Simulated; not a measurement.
# Offsets and T(E) for CdSe/CdS, part 4 of 4

Is the second crystal in CdSe/CdS a barrier for electrons, for holes, or both? The lead is CdSe wurtzite(0001) and the layer set into it CdS wurtzite(0001), on a common net of side 4.295 Å (-2.2 % and +2.3 % against typed lattice constants near PBE's). Layer spacings come from each crystal relaxed along the normal on that net, and the joins take bond lengths estimated from both crystals. The first steps treat the bulk crystals alone. r2SCAN has lattice constants of its own, so the true strain differs.

r2SCAN DFT, plane waves, PAW files (the session's first sound run).

So far. Step 8 (Aligning the bands): The valence offset is -0.48 eV. The program warns that the averaged potential varies by up to 0.31 eV inside a window, over its limit of 0.03 eV, so these middles are not quite bulk-like. The climbs have opposite signs, a built-in field, so the offset depends on where the windows lie.

## 11. T(E) with relaxed joins

This step: r2SCAN DFT, plane waves, PAW files; ballistic transmission by layer matching, the first crystal as both leads.

T(E) again on the relaxed positions.

The input, input.yaml:

```yaml
crystal:
  lattice:
    - [4.295, 0.0, 0.0]
    - [-2.1475, 3.7195791093, 0.0]
    - [0.0, 0.0, 41.709832358]
  atoms:
    - { symbol: Se, position: [0.3333333333, 0.6666666667, 0.0002324155] }
    - { symbol: Cd, position: [0.6666666667, 0.3333333333, 0.0220009385] }
    - { symbol: Se, position: [0.6666666667, 0.3333333333, 0.0857580633] }
    - { symbol: Cd, position: [0.3333333333, 0.6666666667, 0.1075664963] }
    - { symbol: Se, position: [0.3333333333, 0.6666666667, 0.1713168679] }
    - { symbol: Cd, position: [0.6666666667, 0.3333333333, 0.1933366474] }
    - { symbol: Se, position: [0.6666666667, 0.3333333333, 0.2569753018] }
    - { symbol: Cd, position: [0.3333333333, 0.6666666667, 0.2789950813] }
    - { symbol: Se, position: [0.3333333333, 0.6666666667, 0.3426337358] }
    - { symbol: Cd, position: [0.6666666667, 0.3333333333, 0.3646535152] }
    - { symbol: Se, position: [0.6666666667, 0.3333333333, 0.4282921697] }
    - { symbol: Cd, position: [0.3333333333, 0.6666666667, 0.4503119492] }
    - { symbol: Se, position: [0.3333333333, 0.6666666667, 0.514024713] }
    - { symbol: Cd, position: [0.6666666667, 0.3333333333, 0.5358187573] }
    - { symbol: Se, position: [0.6666666667, 0.3333333333, 0.5995591445] }
    - { symbol: Cd, position: [0.3333333333, 0.6666666667, 0.6214043466] }
    - { symbol: S, position: [0.3333333333, 0.6666666667, 0.6825401468] }
    - { symbol: Cd, position: [0.6666666667, 0.3333333333, 0.7001168665] }
    - { symbol: S, position: [0.6666666667, 0.3333333333, 0.7613221778] }
    - { symbol: Cd, position: [0.3333333333, 0.6666666667, 0.7788346166] }
    - { symbol: S, position: [0.3333333333, 0.6666666667, 0.8400506163] }
    - { symbol: Cd, position: [0.6666666667, 0.3333333333, 0.8575612157] }
    - { symbol: S, position: [0.6666666667, 0.3333333333, 0.9187777682] }
    - { symbol: Cd, position: [0.3333333333, 0.6666666667, 0.9363519999] }
kpoints:
  mp_grid: { grid: [8, 8, 1] }
scf:
  occupations: { method: fermi_dirac, width: 0.02585 }
  max_iter: 120
hamiltonian:
  xc: r2scan
output:
  eigenvalues: true
  transmission:
    leads: [[6, 10]]
    kpoints: [[0.0, 0.0]]
    e_range: [-2.04, 2.56]
    de: 0.06
  write_potential: true
  write_density: true
  volumetric_format: npy
checkpoint:
  write: relaxed.run
  compress: false
  write_wavefunctions: false
```

Launch:

```bash
> dft run input.yaml --threads 8 --pin off --max-ram 16384MiB --backend cpu --events-out ev --progress --plain --runs-dir out
```

Numbers of over 12 decimals in the logs are rounded to 6 here.

Log:

```text
[...]
Crystal: 24 atoms, lattice volume = 666.339 Å³
Basis set: ecut = 500 eV, 16947 PW (Γ), exchange–correlation on 128×128×1280 points (64 copies of the dense FFT grid, shifted against one another)
Bands: 236, of which v1, the nominal top of the filled ones, is band 196 counted from 1 (195 counted from 0)
Symmetry: 6 space group operations
[...]
k-points: 10 of 64 (time reversal used)
[...]
SCF iter   1: F=—  HF=-146684.898027 eV  |F-HF|=—  |Δ(HF+E_count)|=         —  Δρ=5.43e-3  dr2=1.25e-1  dr2_τ=1.84e-1  ethr=1.77e-3  ⟨swp⟩=6.0  Hψ=8326  notcnv=0  defer=35
[...]
SCF iter   8: F=-146685.008672 eV  HF=-146685.008672 eV  |F-HF|=4.66e-9  |Δ(HF+E_count)|=   1.61e-7  Δρ=1.38e-6  dr2=2.41e-8  dr2_τ=7.89e-10  ethr=2.55e-11  ⟨swp⟩=9.5  Hψ=9620  notcnv=0
SCF 1 converged in 8 iterations: F = -146685.008672 eV  dr2 = 2.41e-8
[...]
transmission: 10 of 57 steps passed
transmission: 26 of 57 steps passed
transmission: 42 of 57 steps passed
transmission: 57 of 57 steps passed
SCF converged after 8 iterations
Free energy (F): -146685.008672 eV
[...]
Internal energy: -146685.008672 eV  (E = F + TS)
E sigma→0 (E₀):  -146685.008672 eV
Fermi energy:    7.374391 eV
[...]
--- Band table (eV; the first three rows and the last of 10) ---
  k-point 0: bands = [... 192 lower, 6.7224, 6.7224, 6.8574, 6.8574, 7.8725, 8.4125, 8.4210, 9.0876, ... 36 higher]
  k-point 1: bands = [... 192 lower, 6.4816, 6.5677, 6.5985, 6.7404, 8.6621, 8.9952, 9.0376, 9.5821, ... 36 higher]
  k-point 2: bands = [... 192 lower, 6.1828, 6.2884, 6.3090, 6.4616, 9.6018, 9.7619, 9.8488, 10.0753, ... 36 higher]
  k-point 9: bands = [... 192 lower, 5.4648, 5.5036, 5.6338, 5.6784, 10.8118, 10.8237, 11.0243, 11.0357, ... 36 higher]
--- Transmission ---
  basis      : 163 plane waves across, 57 finite elements along
  points     : 1, as listed
[...]
channels       : 0.000000e0 a spin
[...]
slowest decay  : 0.0821 /Å at (0.0000, 0.0000)
  junction   : crystal 0 to crystal 0, 19.65 to 54.21 Å
    transmission   : 0.000000e0 a spin
[...]
```

Run time: 54 s. Hardware: 8 threads of Arm Neoverse V2, shared host; peak memory 7.9 GiB; 7 min of CPU time.

The run converged, but its result is set aside: the leads' potential steps by 125 meV from one period to the next, far too much for a lead.

## 12. Band offsets on the relaxed joins

This step: Band offsets by the line-up of averaged potentials, r2SCAN DFT, plane waves, PAW files.

The spacings at the joins set the interface dipole, so the alignment is repeated on the relaxed stack.

The input, align.yaml:

```yaml
offset:
  left: { bulk: { run: CdSe.run }, window: [7.701, 17.189], period: 7.1456 }
  right: { bulk: { run: CdS.run }, window: [30.164, 36.728], period: 6.5637 }
  interface: { run: relaxed.run, axis: 3 }
```

Launch:

```bash
> dft align-bands align.yaml -- --threads 8 --pin off
```

Log:

```text
valence offset -0.427 eV, conduction offset -0.002 eV (right less left)
[...]
line-up -0.6622 eV
[...]
```

The job ended after 0.24 s (8 threads).

Numbers from this step:

```yaml
valence_band_offset: -0.4265 eV
conduction_band_offset: -0.001525 eV
line_up_of_the_mean_potentials: -0.6622 eV
climb_of_the_potential_across_the_left_window: -0.1562 eV
climb_of_the_potential_across_the_right_window: 0.1910 eV
```

The valence offset is -0.43 eV. The program warns that the averaged potential varies by up to 0.19 eV inside a window, over its limit of 0.03 eV, so these middles are not quite bulk-like. The climbs have opposite signs, a built-in field, so the offset depends on where the windows lie. By hand: the valence edge lies +0.381 eV from the mean potential in the first crystal and +0.617 eV in the second, and the means differ by -0.662 eV across the join, so the offset is (+0.617) − (+0.381) + (-0.662) = -0.427 eV.

## 13. A check of the settings

This step: r2SCAN DFT, plane waves, PAW files; ballistic transmission by layer matching, the first crystal as both leads; changed: basis.ecutrho_ratio = 9, crystal.symmetry = {"detect": false}.

System of this step: CdSe (16) / CdS (4). The cell holds 20 atoms: 8 Se, 10 Cd and 2 S. Its edges and angles: a = 4.295 Å, b = 4.295 Å, c = 35.146 Å, α = 90.0°, β = 90.0°, γ = 120.0°. Regions: 0: CdSe, 16 atoms (8 Se and 8 Cd); 1: CdS, 4 atoms (2 S and 2 Cd). The structure's axis is c.

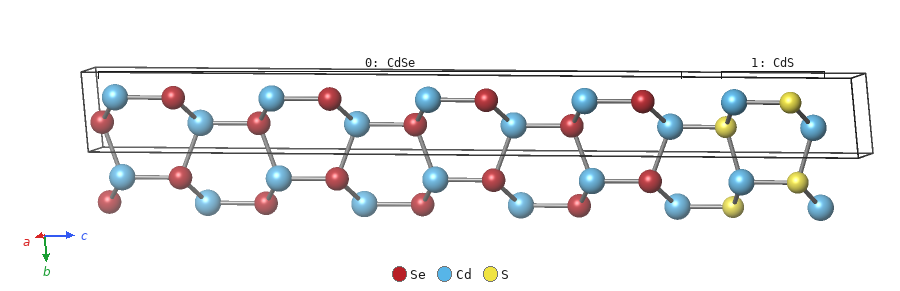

The cell of this step (selenium red, cadmium blue, sulfur yellow). 1×2×1 cells are drawn.

This run repeats an earlier one, its twin (the barrier run, CdSe 16 / CdS 4), with two settings changed (crystal.symmetry.detect, basis.ecutrho_ratio; files written aside). It is meant to test whether the numerical route changes the result or only the time and whether the cutoff of the density is converged. Where the input is shown as a difference, that is against the step before, not the twin.

The input, input.yaml:

```yaml
crystal:
  lattice:
    - [4.295, 0.0, 0.0]
    - [-2.1475, 3.7195791093, 0.0]
    - [0.0, 0.0, 35.1461118574]
  atoms:
    - { symbol: Se, position: [0.3333333333, 0.6666666667, 0.0] }
    - { symbol: Cd, position: [0.6666666667, 0.3333333333, 0.0261320887] }
    - { symbol: Se, position: [0.6666666667, 0.3333333333, 0.1016555952] }
    - { symbol: Cd, position: [0.3333333333, 0.6666666667, 0.1277876839] }
    - { symbol: Se, position: [0.3333333333, 0.6666666667, 0.2033111904] }
    - { symbol: Cd, position: [0.6666666667, 0.3333333333, 0.2294432791] }
    - { symbol: Se, position: [0.6666666667, 0.3333333333, 0.3049667856] }
    - { symbol: Cd, position: [0.3333333333, 0.6666666667, 0.3310988742] }
    - { symbol: Se, position: [0.3333333333, 0.6666666667, 0.4066223808] }
    - { symbol: Cd, position: [0.6666666667, 0.3333333333, 0.4327544694] }
    - { symbol: Se, position: [0.6666666667, 0.3333333333, 0.508277976] }
    - { symbol: Cd, position: [0.3333333333, 0.6666666667, 0.5344100646] }
    - { symbol: Se, position: [0.3333333333, 0.6666666667, 0.6099335712] }
    - { symbol: Cd, position: [0.6666666667, 0.3333333333, 0.6360656598] }
    - { symbol: Se, position: [0.6666666667, 0.3333333333, 0.7115891664] }
    - { symbol: Cd, position: [0.3333333333, 0.6666666667, 0.737721255] }
    - { symbol: S, position: [0.3333333333, 0.6666666667, 0.8098606468] }
    - { symbol: Cd, position: [0.6666666667, 0.3333333333, 0.8302150916] }
    - { symbol: S, position: [0.6666666667, 0.3333333333, 0.903238266] }
    - { symbol: Cd, position: [0.3333333333, 0.6666666667, 0.9235927108] }
  symmetry: { detect: false }
kpoints:
  mp_grid: { grid: [8, 8, 1] }
scf:
  occupations: { method: fermi_dirac, width: 0.02585 }
  max_iter: 120
hamiltonian:
  xc: r2scan
output:
  eigenvalues: true
  transmission:
    leads: [[6, 10]]
    kpoints: [[0.0, 0.0]]
    e_range: [-2.04, 2.56]
    de: 0.06
  write_potential: true
  write_density: true
  volumetric_format: npy
basis:
  ecutrho_ratio: 9
```

Launch:

```bash
> dft run input.yaml --threads 8 --pin off --max-ram 16384MiB --backend cpu --events-out ev --progress --plain --runs-dir out
```

Log:

```text
[...]
Crystal: 20 atoms, lattice volume = 561.480 Å³
Basis set: ecut = 500 eV, 14295 PW (Γ), exchange–correlation on 192×192×1600 points (64 copies of the dense FFT grid, shifted against one another)
Bands: 204, of which v1, the nominal top of the filled ones, is band 170 counted from 1 (169 counted from 0)
Symmetry: 1 space group operations
k-points: 34 of 64 (time reversal used)
[...]
SCF iter   1: F=—  HF=-128333.742157 eV  |F-HF|=—  |Δ(HF+E_count)|=         —  Δρ=5.35e-3  dr2=1.03e-1  dr2_τ=1.52e-1  ethr=1.77e-3  ⟨swp⟩=6.0  Hψ=24332  notcnv=0  defer=40
[...]
SCF iter   8: F=-128333.832075 eV  HF=-128333.832075 eV  |F-HF|=9.56e-9  |Δ(HF+E_count)|=   1.12e-7  Δρ=1.46e-6  dr2=1.96e-8  dr2_τ=8.75e-10  ethr=2.94e-11  ⟨swp⟩=8.9  Hψ=27659  notcnv=0
SCF 1 converged in 8 iterations: F = -128333.832075 eV  dr2 = 1.96e-8
[...]
transmission: 10 of 48 steps passed
transmission: 26 of 48 steps passed
transmission: 42 of 48 steps passed
transmission: 48 of 48 steps passed
SCF converged after 8 iterations
Free energy (F): -128333.832075 eV
[...]
Internal energy: -128333.832075 eV  (E = F + TS)
E sigma→0 (E₀):  -128333.832075 eV
Fermi energy:    7.455452 eV
[...]
--- Band table (eV; the first three rows and the last of 34) ---
  k-point 0: bands = [... 166 lower, 6.8117, 6.8117, 6.9349, 6.9349, 7.9570, 8.6528, 8.6807, 9.2374, ... 30 higher]
  k-point 1: bands = [... 166 lower, 6.5851, 6.6408, 6.6892, 6.8184, 8.7748, 9.1960, 9.2544, 9.7682, ... 30 higher]
  k-point 2: bands = [... 166 lower, 6.2891, 6.3513, 6.4013, 6.5410, 9.7235, 9.8900, 9.9545, 10.3140, ... 30 higher]
  k-point 33: bands = [... 166 lower, 5.7609, 5.9009, 6.0191, 6.1685, 9.9728, 9.9838, 10.1292, 10.1803, ... 30 higher]
--- Transmission ---
  basis      : 163 plane waves across, 48 finite elements along
  points     : 1, as listed
[...]
channels       : 0.000000e0 a spin
[...]
slowest decay  : 0.0828 /Å at (0.0000, 0.0000)
  junction   : crystal 0 to crystal 0, 19.65 to 47.65 Å
    transmission   : 0.000000e0 a spin
[...]
```

Elapsed: 2.1 min, on 8 threads; peak memory 10 GiB.

The run converged, but its result is set aside: the leads' potential steps by 112 meV from one period to the next, far too much for a lead.

## 14. A check of the settings

This step: r2SCAN DFT, plane waves, PAW files; ballistic transmission by layer matching, the first crystal as both leads; changed: scf.occupations.width = null, scf.occupations.method = "tetrahedron_uncorrected".

This run repeats an earlier one, its twin (the barrier run, CdSe 16 / CdS 4), with two settings changed (scf.occupations.method, scf.occupations.width; files written aside). It is meant to test how much rests on the smearing. Where the input is shown as a difference, that is against the step before, not the twin.

input.yaml: that of step 13 with these lines changed.

```diff
@@ -26,3 +26,2 @@
     - { symbol: Cd, position: [0.3333333333, 0.6666666667, 0.9235927108] }
-  symmetry: { detect: false }
 kpoints:
@@ -30,3 +29,3 @@
 scf:
-  occupations: { method: fermi_dirac, width: 0.02585 }
+  occupations: { method: tetrahedron_uncorrected }
   max_iter: 120
@@ -44,3 +43 @@
   volumetric_format: npy
-basis:
-  ecutrho_ratio: 9
```

Log:

```text
band count auto-derived: 205 (N_el = 340.0; filled up to band 170; 204 by the electrons, moments and atoms)
[...]
Crystal: 20 atoms, lattice volume = 561.480 Å³
Basis set: ecut = 500 eV, 14295 PW (Γ), exchange–correlation on 128×128×1080 points (64 copies of the dense FFT grid, shifted against one another)
Bands: 205, of which v1, the nominal top of the filled ones, is band 170 counted from 1 (169 counted from 0)
Symmetry: 6 space group operations
[...]
k-points: 10 of 64 (time reversal used)
[...]
SCF iter   1: F=—  HF=-128333.741938 eV  |F-HF|=—  |Δ(HF+E_count)|=         —  Δρ=5.34e-3  dr2=1.02e-1  dr2_τ=1.52e-1  ethr=1.77e-3  ⟨swp⟩=6.0  Hψ=7227  notcnv=0  defer=24
[...]
SCF iter   8: F=-128333.832094 eV  HF=-128333.832094 eV  |F-HF|=7.68e-9  |Δ(HF+E_count)|=   1.07e-7  Δρ=1.44e-6  dr2=1.87e-8  dr2_τ=8.23e-10  ethr=2.94e-11  ⟨swp⟩=6.8  Hψ=7105  notcnv=0
SCF 1 converged in 8 iterations: F = -128333.832094 eV  dr2 = 1.87e-8
[...]
transmission: 10 of 48 steps passed
transmission: 26 of 48 steps passed
transmission: 42 of 48 steps passed
transmission: 48 of 48 steps passed
SCF converged after 8 iterations
Free energy (F): -128333.832094 eV
[...]
Internal energy: -128333.832094 eV  (E = F + TS)
E sigma→0 (E₀):  -128333.832094 eV
Fermi energy:    6.934905 eV
[...]
--- Band table (eV; the first three rows and the last of 10) ---
  k-point 0: bands = [... 166 lower, 6.8117, 6.8117, 6.9349, 6.9349, 7.9570, 8.6528, 8.6807, 9.2374, ... 31 higher]
  k-point 1: bands = [... 166 lower, 6.5851, 6.6408, 6.6892, 6.8184, 8.7749, 9.1960, 9.2544, 9.7682, ... 31 higher]
  k-point 2: bands = [... 166 lower, 6.2891, 6.3513, 6.4013, 6.5410, 9.7235, 9.8900, 9.9545, 10.3140, ... 31 higher]
  k-point 9: bands = [... 166 lower, 5.4858, 5.5281, 5.7067, 5.7486, 10.8967, 10.9102, 11.1714, 11.2091, ... 31 higher]
--- Transmission ---
  basis      : 163 plane waves across, 48 finite elements along
  points     : 1, as listed
[...]
channels       : 0.000000e0 a spin
[...]
slowest decay  : 0.0822 /Å at (0.0000, 0.0000)
  junction   : crystal 0 to crystal 0, 19.65 to 47.65 Å
    transmission   : 0.000000e0 a spin
[...]
```

Elapsed: 34 s, on 8 threads; peak memory 5.8 GiB.

The run converged, but its result is set aside: the leads' potential steps by 112 meV from one period to the next, far too much for a lead.

## 15. Summary of results

```
valence-band offset (barrier less lead)    : -0.482 eV
conduction-band offset (barrier less lead) : -0.0568 eV
valence-band offset, relaxed joins         : -0.427 eV
conduction-band offset, relaxed joins      : -0.00152 eV
```

In words: On joins as laid the valence offset is -0.48 eV and the conduction offset -0.06 eV. The gaps are staggered (type II): the layer blocks holes and collects electrons. The averaged potential climbs by up to 0.31 eV across a window, a built-in field, so the offset depends on where it is read. The offsets join the lowest edges, whatever their valley, so carriers of one wavevector can meet a higher barrier. On relaxed joins the offsets are -0.43 and -0.00 eV. The averaged potential varies inside a window by more than the smaller offset, so the type isn't settled. r2SCAN still narrows gaps, if less than LDA and GGA do, and that error enters the offsets. The transmission is the mean over the listed wavevectors alone, without spin-orbit coupling.

[Logs are printed without paths, hosts, clocks, repeated set-up lines and the standing remarks that a program may print on its own settings, such as how far it seeks lower states.]

[Hosts, paths, dates, database ids (printed as entryN), source tags and the programs' standing remarks are cut or masked in the printed files.]
